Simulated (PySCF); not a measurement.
## Geometry relaxation of BSiH₃F₂

- system: BSiH₃F₂, SMILES FB(F)[SiH3]
- method: PBE0-D3(BJ)/def2-SVP geometry optimisation, gas phase (PySCF 2.14.0)

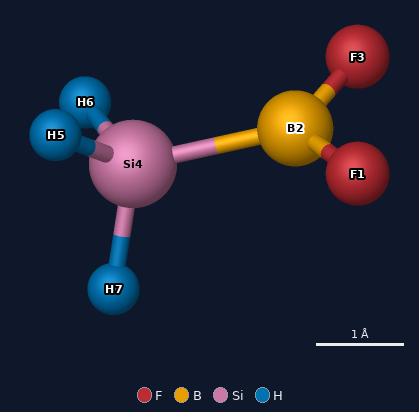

**Figure 1.** The input geometry (ball-and-stick view, seen at a tilt; atoms are numbered from 1 in the order of the input).

**Input file**
```
{"job": {"xc": "PBE0", "basis": "def2-SVP", "d3": "d3bj", "grid": 1, "shake": 0.01, "kind": "geom"}, "charge": 0, "multiplicity": 1}
F      1.813320    -1.269870     0.131780
B      1.146860    -0.100260    -0.002030
F      1.969520     0.916860    -0.128170
Si    -0.790310     0.079330    -0.011820
H     -1.418690    -0.431180     1.226350
H     -1.264170     1.471450    -0.167700
H     -1.422580    -0.695420    -1.098330
```

The first line tells a small driver script what to run in PySCF; the rest is the geometry in Å.

Launched with:
```bash
OMP_NUM_THREADS=1 python <driver script> task.json out
```

**Log**
```
step   0  E = -515.31596591  max force = 0.047811
step   1  E = -515.32030868  max force = 0.009576
step   2  E = -515.32066569  max force = 0.004784
step   3  E = -515.32085290  max force = 0.002076
step   4  E = -515.32091331  max force = 0.001075
step   5  E = -515.32093140  max force = 0.000585
step   6  E = -515.32094377  max force = 0.000309
optimisation converged
```

**Trajectory as extended XYZ (Å, eV, eV/Å), 7 frames, from step=0 to step=6**
```
7
Properties=species:S:1:pos:R:3:forces:R:3 step=0 energy=-14022.46167
F     1.8133   -1.2699    0.1318   -0.9959   0.7332  -0.0745
B     1.1469   -0.1003   -0.0020    2.4585  -1.2248   0.1345
F     1.9695    0.9169   -0.1282   -0.1256   0.4824  -0.0566
Si   -0.7903    0.0793   -0.0118   -1.5495   0.1020   0.0343
H    -1.4187   -0.4312    1.2264    0.0605  -0.1658   0.3662
H    -1.2642    1.4714   -0.1677    0.1249   0.3376  -0.0421
H    -1.4226   -0.6954   -1.0983    0.0270  -0.2646  -0.3619
7
Properties=species:S:1:pos:R:3:forces:R:3 step=1 energy=-14022.57984
F     1.6534   -1.2918    0.4038    0.1876   0.0193  -0.1271
B     1.1882   -0.1138    0.0336   -0.4924   0.0680   0.2763
F     2.0571    0.8630   -0.1298    0.0692  -0.1072  -0.0825
Si   -0.8506    0.1095   -0.0822    0.4351  -0.0358  -0.0325
H    -1.4072   -0.4032    1.2059   -0.0729   0.0180   0.0042
H    -1.2302    1.5352   -0.2828   -0.0738   0.0372  -0.0152
H    -1.3762   -0.7300   -1.1994   -0.0527   0.0005  -0.0232
7
Properties=species:S:1:pos:R:3:forces:R:3 step=2 energy=-14022.58956
F     1.6844   -1.2877    0.3776   -0.1087  -0.1781   0.0377
B     1.1764   -0.1114    0.0616    0.1059  -0.1067   0.0027
F     2.0692    0.8370   -0.1340   -0.0929   0.2460  -0.0657
Si   -0.8474    0.1124   -0.0747    0.1441   0.0189   0.0515
H    -1.4386   -0.3915    1.2030   -0.0455   0.0180  -0.0127
H    -1.2392    1.5364   -0.2877   -0.0131  -0.0032  -0.0062
H    -1.3702   -0.7262   -1.1967    0.0100   0.0052  -0.0072
7
Properties=species:S:1:pos:R:3:forces:R:3 step=3 energy=-14022.59465
F     1.6724   -1.3053    0.3703    0.0501   0.0766   0.0289
B     1.1797   -0.1155    0.0732   -0.0151  -0.0988  -0.1067
F     2.0503    0.8506   -0.1432    0.0088  -0.0224   0.0397
Si   -0.8347    0.1123   -0.0679   -0.0414   0.0478   0.0604
H    -1.4514   -0.3851    1.2010   -0.0275   0.0100  -0.0153
H    -1.2289    1.5355   -0.2891    0.0067  -0.0112  -0.0025
H    -1.3528   -0.7235   -1.1951    0.0183  -0.0019  -0.0045
7
Properties=species:S:1:pos:R:3:forces:R:3 step=4 energy=-14022.59630
F     1.6786   -1.3041    0.3777    0.0188   0.0350  -0.0064
B     1.1801   -0.1210    0.0664   -0.0064  -0.0553   0.0158
F     2.0505    0.8473   -0.1416   -0.0029  -0.0025  -0.0044
Si   -0.8362    0.1129   -0.0665   -0.0119   0.0177   0.0139
H    -1.4614   -0.3815    1.1992   -0.0080   0.0063  -0.0093
H    -1.2250    1.5365   -0.2901    0.0082   0.0017  -0.0030
H    -1.3521   -0.7210   -1.1959    0.0021  -0.0029  -0.0065
7
Properties=species:S:1:pos:R:3:forces:R:3 step=5 energy=-14022.59679
F     1.6835   -1.3061    0.3815    0.0010   0.0053  -0.0016
B     1.1795   -0.1262    0.0692    0.0091  -0.0301   0.0232
F     2.0484    0.8429   -0.1421   -0.0069   0.0120  -0.0102
Si   -0.8364    0.1137   -0.0650   -0.0127   0.0057  -0.0053
H    -1.4740   -0.3756    1.1961   -0.0003   0.0022  -0.0027
H    -1.2170    1.5387   -0.2929    0.0097   0.0044  -0.0022
H    -1.3495   -0.7184   -1.1976    0.0000   0.0005  -0.0013
7
Properties=species:S:1:pos:R:3:forces:R:3 step=6 energy=-14022.59713
F     1.6865   -1.3110    0.3892   -0.0056  -0.0093   0.0042
B     1.1786   -0.1338    0.0748    0.0042  -0.0005   0.0147
F     2.0448    0.8367   -0.1427   -0.0023   0.0069  -0.0070
Si   -0.8366    0.1150   -0.0647   -0.0044  -0.0036  -0.0159
H    -1.4889   -0.3669    1.1913    0.0038  -0.0007   0.0026
H    -1.2026    1.5430   -0.2977    0.0067   0.0040  -0.0010
H    -1.3474   -0.7139   -1.2010   -0.0025   0.0031   0.0024
```

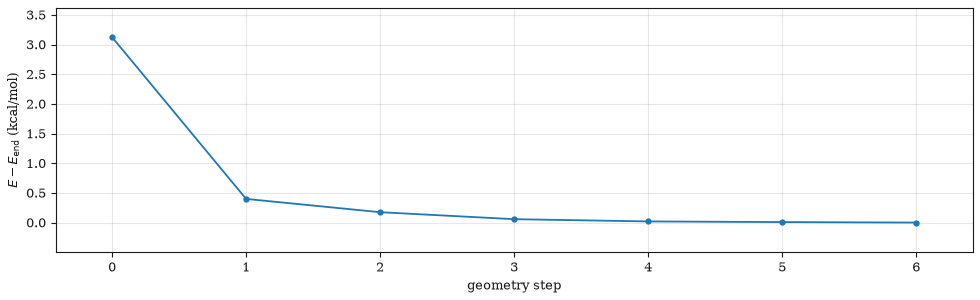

**Figure 2.** Progress of the relaxation, step by step (steps are counted from 0).

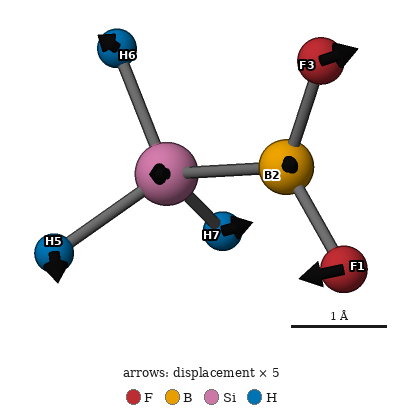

**Figure 3.** The starting structure with the displacements as black arrows, magnified 5 times (ball-and-stick view, seen at a tilt). The two geometries are laid on each other by the best rigid fit. The energy falls by 3.12 kcal/mol in 6 geometry steps. Largest force component: 2.5 eV/Å at the start, 0.016 eV/Å at the end. F1 moves most after the best rigid fit: 0.099 Å. By element the largest moves are F 0.099 Å, H 0.071 Å, Si 0.053 Å, B 0.039 Å. Among the contacts that change: B2–Si4 1.946 → 2.035 Å, F1–B2 1.353 → 1.320 Å, Si4–H5 1.479 → 1.495 Å, Si4–H6 1.479 → 1.492 Å. Among the angles that change: F1–B2–F3 111.7° → 116.3°, F1–B2–Si4 124.8° → 120.4°, B2–Si4–H7 112.4° → 108.8°. (Atoms are counted from 1 in the order of the input.)

**Summary**

| quantity | value |
| --- | --- |
| outcome | converged |
| total energy | −515.320944 hartree |
| dipole moment | 0.71 D |
| point group | C1 |
| hardware | 1 CPU thread, shared host |
| wall time | 10 s |
| peak memory | 0.32 GiB |

Hardware: one thread of Arm Neoverse V2. The machine was shared with other jobs.
